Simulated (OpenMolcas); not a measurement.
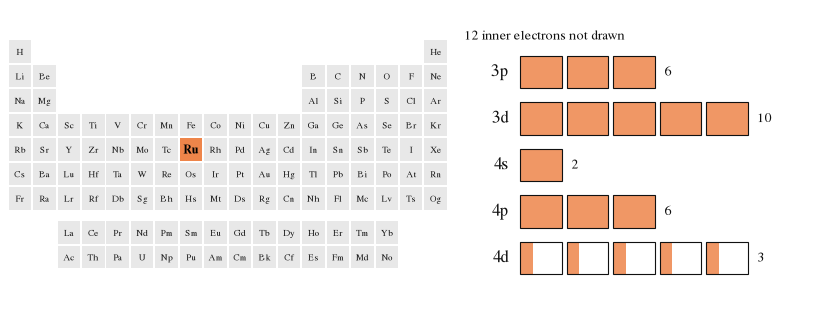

Left, the place of ruthenium in the periodic table; right, the outer shells of the leading configuration of the lowest level: a box for each of the 2l + 1 orbitals, shaded by the share of the shell that is filled, with the electron count at the right.

Run report: Ru⁵⁺ complex, multiconfigurational calculation (part 1 of 2)

System: Ru⁵⁺ with 6 ligands (H2O; octahedron, 1.93 Å), with no charges around it.
Method: state-averaged CASSCF, active space 3 electrons in the shell 4d, basis ANO-RCC-VTZP on the metal and ANO-RCC-VDZP on the ligands, DKH2 scalar Hamiltonian, spin-orbit coupling by RASSI with atomic mean-field integrals (OpenMolcas).

The input:
```
&GATEWAY
Coord
19

Ru 0.0 0.0 0.0
O 1.930000 0.000000 0.000000
H 2.506978 0.779741 0.000000
H 2.506978 -0.779741 0.000000
O 0.000000 1.930000 0.000000
H 0.000000 2.506978 0.779741
H 0.000000 2.506978 -0.779741
O -1.930000 0.000000 0.000000
H -2.506978 0.779741 0.000000
H -2.506978 -0.779741 0.000000
O 0.000000 -1.930000 0.000000
H 0.000000 -2.506978 0.779741
H 0.000000 -2.506978 -0.779741
O 0.000000 0.000000 1.930000
H 0.779741 0.000000 2.506978
H -0.779741 0.000000 2.506978
O 0.000000 0.000000 -1.930000
H 0.779741 0.000000 -2.506978
H -0.779741 0.000000 -2.506978
Basis=Ru.ANO-RCC-VTZP,H.ANO-RCC-VDZP,O.ANO-RCC-VDZP
Group=XYZ
NoMove
AngMom=0.0 0.0 0.0
AMFI
RICD
&SEWARD
&RASSCF
FileOrb=start.orb
Symmetry=1
Spin=4
nActEl=3 0 0
Inactive=24 24
Ras2=5 0
CIRoot=10 10 1
SDav=10
CIMx=300
Iter=150 100
PrWF=0.3
OrbListing=Nothing
MaxOrb=0
LevShft=1.0
>>> COPY $Project.JobIph JOB001
&RASSCF
FileOrb=start.orb
Symmetry=1
Spin=2
nActEl=3 0 0
Inactive=24 24
Ras2=5 0
CIRoot=40 40 1
SDav=40
CIMx=300
Iter=150 100
PrWF=0.3
OrbListing=Nothing
MaxOrb=0
LevShft=1.0
>>> COPY $Project.JobIph JOB002
&RASSI
NrOfJobIphs=2 10 40
1 2 3 4 5 6 7 8 9 10
1 2 3 4 5 6 7 8 9 10 11 12 13 14 15 16 17 18 19 20 21 22 23 24 25 26 27
28 29 30 31 32 33 34 35 36 37 38 39 40
IphNames
JOB001
JOB002
EJob
SpinOrbit
DIPRint=1.0
SOCoupling=1000.0
Subsets=2
Property=9
'ANGMOM' 1 'ANGMOM' 2 'ANGMOM' 3 'MLTPL  1' 1 'MLTPL  1' 2 'MLTPL  1' 3
'AMFI' 1 'AMFI' 2 'AMFI' 3
SOProperty=3
'ANGMOM' 1 'ANGMOM' 2 'ANGMOM' 3
```

The file start.orb holds starting orbitals from an earlier step. A driver script formed the levels outside the program, from RASSI's spin-orbit matrix and the active-space energies, averaged over the components of each term or state.

Run as:
```bash
OMP_NUM_THREADS=1 MOLCAS_MEM=3686 MOLCAS_PROJECT=a pymolcas a.inp > a.log  # once for each step of the input, in one work folder
```

Output (extracts):
```
--- SEWARD ---
Basis set label: RU.ANO-RCC...7S6P4D2F1G.

      Electronic valence basis set:
      ------------------
      Associated Effective Charge  44.000000 au
      Associated Actual Charge     44.000000 au
      Nuclear Model: Point charge

      Shell  nPrim  nBasis  Cartesian Spherical Contaminant
         s      21       7        X
         p      18       6        X
         d      13       4                 X
         f       6       2                 X
         g       4       1                 X
                  Relativistic Douglas-Kroll-Hess integrals:
                    - DKH order of Hamiltonian: 2
                    - DKH order of Properties : 0
                  Atomic mean-field integrals
--- RASSCF ---
Wave function specifications:
      -----------------------------

      Number of closed shell electrons          96
      Number of electrons in active shells       3
      Max number of holes in RAS1 space          0
      Max nr of electrons in RAS3 space          0
      Number of inactive orbitals               48
      Number of active orbitals                  5
      Number of secondary orbitals             159
      Spin quantum number                      1.5
      State symmetry                             1
Orbital specifications:
      -----------------------

      Symmetry species                           1   2
                                                ag  au
      Frozen orbitals                            0   0
      Inactive orbitals                         24  24
      Active orbitals                            5   0
      RAS1 orbitals                              0   0
      RAS2 orbitals                              5   0
      RAS3 orbitals                              0   0
      Secondary orbitals                        79  80
      Deleted orbitals                           0   0
      Number of basis functions                108 104
      Number of CSFs                            10
      Number of root(s) required                10
      Iter CI   SX   CI       RASSCF       Energy    max ROT     max BLB   max BLB  Level Ln srch  Step   QN
          iter iter root      energy       change     param      element    value   shift minimum  type update
 Nr of preliminary CI iterations:   1
      Total energies have been shifted. Add                -4000.00 au
        1   1   11    0  -979.27847870    0.00E+00   1.31E-01*   7  42 2 -3.76E-01*  1.36   0.00    SX    NO
        2   1   12    0  -980.24183293   -9.63E-01*  1.39E-01*  21  29 1 -3.04E-01*  1.08   0.00    SX    NO
        3   1   12    0  -980.58484835   -3.43E-01* -9.15E-02   20  27 1  1.86E-01*  0.85   0.00    SX    NO
        4   1   13    0  -980.69958883   -1.15E-01* -4.48E-02   21  29 1 -8.46E-02*  0.73   0.00    SX    NO
        5   1   12    0  -980.73865664   -3.91E-02* -4.47E-02   22  26 1 -4.44E-02*  0.70   2.29    LS   YES
        6   1   12    0  -980.75646909   -1.78E-02* -2.68E-02   16  45 1  2.62E-02*  0.66   1.29    QN   YES
        7   1   11    0  -980.76274236   -6.27E-03* -2.89E-02   22  26 1 -1.62E-02*  0.66   1.68    QN   YES
        8   1   11    0  -980.76598882   -3.25E-03* -2.19E-02   21  29 1  1.63E-02*  0.66   1.61    QN   YES
        9   1   11    0  -980.76758874   -1.60E-03*  1.47E-02   21  29 1  9.17E-03*  0.66   1.62    QN   YES
       10   1   11    0  -980.76826198   -6.73E-04*  6.28E-03   20  27 1 -4.16E-03*  0.65   1.39    QN   YES
       11   1   10    0  -980.76840556   -1.44E-04* -8.90E-04   16  30 1  1.27E-03*  0.65   1.21    QN   YES
       12   1    9    0  -980.76842074   -1.52E-05* -4.56E-04   18  25 1 -3.79E-04*  0.65   1.19    QN   YES
       13   1    8    0  -980.76842241   -1.67E-06* -2.24E-04   18  25 1 -2.12E-04*  0.65   1.24    QN   YES
       14   1    7    0  -980.76842274   -3.32E-07* -1.03E-04   16  45 1  8.30E-05   0.65   1.38    QN   YES
       15   1    6    0  -980.76842281   -7.43E-08* -2.53E-05   20  33 1 -2.43E-05   0.65   1.21    QN   YES
       16   1    6    0  -980.76842282   -7.59E-09  -7.53E-06   16  30 1 -1.02E-05   0.65   1.29    QN   YES
      Convergence after 16 iterations
       17   1    6    0  -980.76842282   -1.13E-09  -7.53E-06   16  30 1 -4.28E-06   0.65   1.29    QN   YES
      Natural orbitals and occupation numbers for root  1
      sym 1:   0.000000   1.000000   1.000000   1.000000   0.000000
      Natural orbitals and occupation numbers for root  2
      sym 1:   0.236762   1.000000   0.763238   0.236762   0.763238
      Natural orbitals and occupation numbers for root  3
      sym 1:   0.308608   1.000000   0.308608   0.691392   0.691392
::    RASSCF root number  1 Total energy:  -4980.97703913
::    RASSCF root number  2 Total energy:  -4980.81442065
::    RASSCF root number  3 Total energy:  -4980.81442065
::    RASSCF root number  4 Total energy:  -4980.81442065
::    RASSCF root number  5 Total energy:  -4980.77645937
::    RASSCF root number  6 Total energy:  -4980.77645937
::    RASSCF root number  7 Total energy:  -4980.77645937
::    RASSCF root number  8 Total energy:  -4980.64484968
::    RASSCF root number  9 Total energy:  -4980.64484968
::    RASSCF root number 10 Total energy:  -4980.64484968
--- RASSCF ---
Wave function specifications:
      -----------------------------

      Number of closed shell electrons          96
      Number of electrons in active shells       3
      Max number of holes in RAS1 space          0
      Max nr of electrons in RAS3 space          0
      Number of inactive orbitals               48
      Number of active orbitals                  5
      Number of secondary orbitals             159
      Spin quantum number                      0.5
      State symmetry                             1
Orbital specifications:
      -----------------------

      Symmetry species                           1   2
                                                ag  au
      Frozen orbitals                            0   0
      Inactive orbitals                         24  24
      Active orbitals                            5   0
      RAS1 orbitals                              0   0
      RAS2 orbitals                              5   0
      RAS3 orbitals                              0   0
      Secondary orbitals                        79  80
      Deleted orbitals                           0   0
      Number of basis functions                108 104
      Number of CSFs                            40
      Number of root(s) required                40
      Iter CI   SX   CI       RASSCF       Energy    max ROT     max BLB   max BLB  Level Ln srch  Step   QN
          iter iter root      energy       change     param      element    value   shift minimum  type update
 Nr of preliminary CI iterations:   1
      Total energies have been shifted. Add                -4000.00 au
        1   1   11    0  -980.69836073    0.00E+00  -6.41E-03   16  29 1 -7.61E-03*  0.64   0.00    SX    NO
        2   1   11    0  -980.69902328   -6.63E-04* -3.39E-03   28  34 1 -3.54E-03*  0.64   0.00    SX    NO
        3   1   10    0  -980.69919429   -1.71E-04* -1.48E-03   23  28 1 -2.06E-03*  0.64   0.00    SX    NO
        4   1   10    0  -980.69924948   -5.52E-05* -9.54E-04   23  28 1 -1.32E-03*  0.64   0.00    SX    NO
        5   1    9    0  -980.69927078   -2.13E-05* -1.42E-03   23  28 1 -1.07E-03*  0.64   2.50    LS   YES
        6   1    8    0  -980.69928542   -1.46E-05* -9.34E-04   23  28 1 -6.82E-04*  0.64   1.22    QN   YES
        7   1    9    0  -980.69928953   -4.11E-06*  7.87E-04   16  29 1  7.51E-04*  0.64   1.41    QN   YES
        8   1    8    0  -980.69929238   -2.85E-06*  5.02E-04   16  29 1  4.15E-04*  0.64   1.51    QN   YES
        9   1    8    0  -980.69929322   -8.41E-07*  8.31E-05   16  29 1  8.46E-05   0.64   1.16    QN   YES
       10   1    7    0  -980.69929328   -5.98E-08*  2.17E-05   21  30 1  3.69E-05   0.64   1.32    QN   YES
       11   1    5    0  -980.69929329   -9.59E-09  -9.23E-06   21  30 1  1.31E-05   0.64   1.25    QN   YES
      Convergence after 11 iterations
       12   1    5    0  -980.69929329   -1.19E-09  -9.23E-06   16  29 1 -5.06E-06   0.64   1.25    QN   YES
      Natural orbitals and occupation numbers for root  1
      sym 1:   0.008143   0.995538   0.001041   0.993507   1.001771
      Natural orbitals and occupation numbers for root  2
      sym 1:   0.001041   0.998339   0.008143   1.000371   0.992106
      Natural orbitals and occupation numbers for root  3
      sym 1:   0.001990   1.000176   0.002386   0.998988   0.996461
::    RASSCF root number  1 Total energy:  -4980.91965157
::    RASSCF root number  2 Total energy:  -4980.91965157
::    RASSCF root number  3 Total energy:  -4980.90511265
::    RASSCF root number  4 Total energy:  -4980.90511265
::    RASSCF root number  5 Total energy:  -4980.90511265
::    RASSCF root number  6 Total energy:  -4980.87332785
::    RASSCF root number  7 Total energy:  -4980.87332785
::    RASSCF root number  8 Total energy:  -4980.87332785
::    RASSCF root number  9 Total energy:  -4980.76146784
::    RASSCF root number 10 Total energy:  -4980.76146784
::    RASSCF root number 11 Total energy:  -4980.76146784
::    RASSCF root number 12 Total energy:  -4980.75994716
::    RASSCF root number 13 Total energy:  -4980.75511609
::    RASSCF root number 14 Total energy:  -4980.75511609
::    RASSCF root number 15 Total energy:  -4980.75511609
::    RASSCF root number 16 Total energy:  -4980.74156534
::    RASSCF root number 17 Total energy:  -4980.74156534
::    RASSCF root number 18 Total energy:  -4980.73135448
::    RASSCF root number 19 Total energy:  -4980.73135448
::    RASSCF root number 20 Total energy:  -4980.73135448
::    RASSCF root number 21 Total energy:  -4980.71559346
::    RASSCF root number 22 Total energy:  -4980.71559346
::    RASSCF root number 23 Total energy:  -4980.71559346
::    RASSCF root number 24 Total energy:  -4980.69048333
::    RASSCF root number 25 Total energy:  -4980.65272263
::    RASSCF root number 26 Total energy:  -4980.65272263
::    RASSCF root number 27 Total energy:  -4980.60142449
::    RASSCF root number 28 Total energy:  -4980.60142449
::    RASSCF root number 29 Total energy:  -4980.60142449
::    RASSCF root number 30 Total energy:  -4980.59320158
```

(Continued in part 2.) Outcome of the run: converged.

Run time: the OpenMolcas run behind this (19 atoms in its input) needed 37 s of wall time on one thread of Intel Xeon 6975P-C (Granite Rapids). The host was shared with other jobs, which can slow a run.
